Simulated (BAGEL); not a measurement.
**CH5BOS (SMILES COBS) at HF/def2-SVP (density fitting with qzvpp-jkfit)**

Aim: the vertical ionisation energy of CH5BOS at HF/def2-SVP (density fitting with qzvpp-jkfit), from 2 runs. 

Program for the calculation: BAGEL 1.2.2.

1 further run of the same task is left out (set aside as unsound or not needed).

## Step 1: The structure to begin with

The species is CH5BOS (9 atoms), meant as a singlet with charge 0. As SMILES, `COBS`. The coordinates come from a PBE0-D4/def2-TZVP relaxation. This is one conformer, not always the lowest.

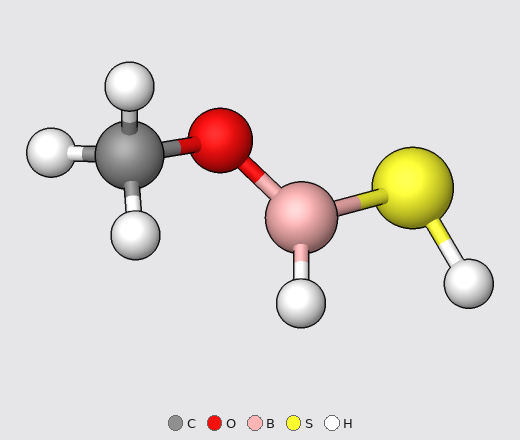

Viewed from a chosen angle; carbon grey, oxygen red, boron pink, sulfur yellow, hydrogen white.

## Step 2: A single-point energy at HF/def2-SVP (density fitting with qzvpp-jkfit)

Contents of calc.json:

```json
{ "bagel": [

{
  "title": "molecule",
  "basis": "svp",
  "df_basis": "qzvpp-jkfit",
  "angstrom": true,
  "geometry": [
    { "atom": "C", "xyz": [       0.569500,       0.756200,      -1.208400 ] },
    { "atom": "O", "xyz": [       0.058000,       0.724300,       0.107400 ] },
    { "atom": "B", "xyz": [      -0.311900,      -0.424400,       0.697800 ] },
    { "atom": "S", "xyz": [      -0.950000,      -0.317900,       2.384900 ] },
    { "atom": "H", "xyz": [       0.616800,      -0.246400,      -1.642400 ] },
    { "atom": "H", "xyz": [      -0.075000,       1.387200,      -1.823700 ] },
    { "atom": "H", "xyz": [       1.571200,       1.190000,      -1.188400 ] },
    { "atom": "H", "xyz": [      -0.226000,      -1.480600,       0.136800 ] },
    { "atom": "H", "xyz": [      -1.164300,      -1.634700,       2.518700 ] }
  ]
},

{
  "title": "hf"
},

{
  "title": "print",
  "file": "orbitals.molden",
  "orbitals": true
}

]}
```

Launch:

```sh
$ BAGEL_NUM_THREADS=1 BAGEL calc.json > calc.out
```

Standard output:

```text
* using 1 threads per process

  ===============================================================
  ===============================================================

  *** Geometry ***

  { "atom" : "C", "xyz" : [      1.076199,      1.429011,     -2.283545 ] },
  { "atom" : "O", "xyz" : [      0.109604,      1.368729,      0.202957 ] },
  { "atom" : "B", "xyz" : [     -0.589406,     -0.802000,      1.318651 ] },
  { "atom" : "S", "xyz" : [     -1.795240,     -0.600744,      4.506808 ] },
  { "atom" : "H", "xyz" : [      1.165583,     -0.465629,     -3.103686 ] },
  { "atom" : "H", "xyz" : [     -0.141729,      2.621428,     -3.446294 ] },
  { "atom" : "H", "xyz" : [      2.969138,      2.248774,     -2.245751 ] },
  { "atom" : "H", "xyz" : [     -0.427078,     -2.797929,      0.258515 ] },
  { "atom" : "H", "xyz" : [     -2.200208,     -3.089135,      4.759653 ] },

  Number of auxiliary basis functions:      445

  Since a DF basis is specified, we compute 2- and 3-index integrals:
    o Being stored without compression. Storage requirement is 0.026 GB

  Number of basis functions:       85
  Number of electrons      :       40

    * METHOD: MOLECULE                             0.17

  *** RHF ***

  === Nuclear Repulsion ===
   144.3856322443

      * DIIS with orbital gradients will be used.

  === RHF iteration (svp) ===
      0       -537.54576894          0.01518767           0.05
      1       -537.64769080          0.00995275           0.04
      2       -537.69055915          0.00160484           0.04
      3       -537.69245685          0.00032656           0.04
      4       -537.69253026          0.00007949           0.04
      5       -537.69253761          0.00002067           0.04
      6       -537.69253829          0.00000730           0.04
      7       -537.69253837          0.00000236           0.04
      8       -537.69253838          0.00000084           0.04
      9       -537.69253838          0.00000025           0.04
     10       -537.69253838          0.00000008           0.04
     11       -537.69253838          0.00000002           0.04
     12       -537.69253838          0.00000001           0.04
    * SCF iteration converged.

    * Permanent dipole moment:
           (   -0.275868,     0.456652,     0.861155) a.u.

    * METHOD: HF                                   0.69

    * METHOD: PRINT                                0.01

  ===============================================================
```

Wall time 1.3 s (1 thread of Intel Xeon 6975P-C (Granite Rapids), shared host); peak memory 0.11 GiB.

## Step 3: The doublet cation

Contents of job.json:

```json
{ "bagel": [

{
  "title": "molecule",
  "basis": "svp",
  "df_basis": "qzvpp-jkfit",
  "angstrom": true,
  "geometry": [
    { "atom": "C", "xyz": [    0.569500,    0.756200,   -1.208400 ] },
    { "atom": "O", "xyz": [    0.058000,    0.724300,    0.107400 ] },
    { "atom": "B", "xyz": [   -0.311900,   -0.424400,    0.697800 ] },
    { "atom": "S", "xyz": [   -0.950000,   -0.317900,    2.384900 ] },
    { "atom": "H", "xyz": [    0.616800,   -0.246400,   -1.642400 ] },
    { "atom": "H", "xyz": [   -0.075000,    1.387200,   -1.823700 ] },
    { "atom": "H", "xyz": [    1.571200,    1.190000,   -1.188400 ] },
    { "atom": "H", "xyz": [   -0.226000,   -1.480600,    0.136800 ] },
    { "atom": "H", "xyz": [   -1.164300,   -1.634700,    2.518700 ] }
  ]
},
{
  "title": "uhf",
  "charge": 1,
  "nopen": 1
},
{
  "title": "print",
  "file": "orbitals.molden",
  "orbitals": true
}

]}
```

Launch:

```sh
$ BAGEL_NUM_THREADS=1 BAGEL job.json > job.out
```

Standard output:

```text
* using 1 threads per process

  ===============================================================
  ===============================================================

  *** Geometry ***

  { "atom" : "C", "xyz" : [      1.076199,      1.429011,     -2.283545 ] },
  { "atom" : "O", "xyz" : [      0.109604,      1.368729,      0.202957 ] },
  { "atom" : "B", "xyz" : [     -0.589406,     -0.802000,      1.318651 ] },
  { "atom" : "S", "xyz" : [     -1.795240,     -0.600744,      4.506808 ] },
  { "atom" : "H", "xyz" : [      1.165583,     -0.465629,     -3.103686 ] },
  { "atom" : "H", "xyz" : [     -0.141729,      2.621428,     -3.446294 ] },
  { "atom" : "H", "xyz" : [      2.969138,      2.248774,     -2.245751 ] },
  { "atom" : "H", "xyz" : [     -0.427078,     -2.797929,      0.258515 ] },
  { "atom" : "H", "xyz" : [     -2.200208,     -3.089135,      4.759653 ] },

  Number of auxiliary basis functions:      445

  Since a DF basis is specified, we compute 2- and 3-index integrals:
    o Being stored without compression. Storage requirement is 0.026 GB

  Number of basis functions:       85
  Number of electrons      :       40

    * METHOD: MOLECULE                             0.14

  *** Open-shell HF ***

  === Nuclear Repulsion ===
   144.3856322443

      * DIIS with orbital gradients will be used.

  === UHF iteration (svp) ===
      0       -537.18720573          0.03203517           0.07
      1       -537.30247763          0.02274766           0.07
      2       -537.33403537          0.01600788           0.07
      3       -537.36379026          0.00123880           0.07
      4       -537.36446727          0.00034527           0.06
      5       -537.36454278          0.00009967           0.07
      6       -537.36455955          0.00003188           0.07
      7       -537.36456269          0.00000965           0.07
      8       -537.36456342          0.00000293           0.07
      9       -537.36456371          0.00000163           0.07
     10       -537.36456383          0.00000145           0.07
     11       -537.36456389          0.00000129           0.07
     12       -537.36456398          0.00000066           0.07
     13       -537.36456399          0.00000034           0.07
     14       -537.36456399          0.00000010           0.07
     15       -537.36456399          0.00000004           0.07
     16       -537.36456399          0.00000002           0.07
     17       -537.36456399          0.00000001           0.07
     18       -537.36456399          0.00000001           0.06
    * SCF iteration converged.

    * S^2 (UHF) is 0.7660

    * Permanent dipole moment:
           (    0.473576,     1.195188,    -0.843824) a.u.

    * METHOD: UHF                                  1.36

    * METHOD: PRINT                                0.01

  ===============================================================
```

Wall time 1.6 s (1 thread of Intel Xeon 6975P-C (Granite Rapids), shared host); peak memory 0.11 GiB.

## Step 4: Outcome

Level: HF/def2-SVP (density fitting with qzvpp-jkfit).

| quantity | value |
| --- | --- |
| singlet CH5BOS: total energy | -537.69254 Eh |
| singlet CH5BOS: dipole moment | 2.57 D |
| singlet CH5BOS: HOMO energy | -10.21 eV |
| singlet CH5BOS: LUMO energy | 3.95 eV |
| singlet CH5BOS: HOMO–LUMO gap | 14.16 eV |
| doublet cation: total energy | -537.36456 Eh |
| doublet cation: ⟨S²⟩ | 0.766 |
| vertical ionisation energy (to the doublet cation) | 8.925 eV |

The vertical ionisation energy comes to 8.92 eV (861 kJ/mol). −ε(HOMO) before ionisation, 10.21 eV, is 1.29 eV above this ionisation energy.
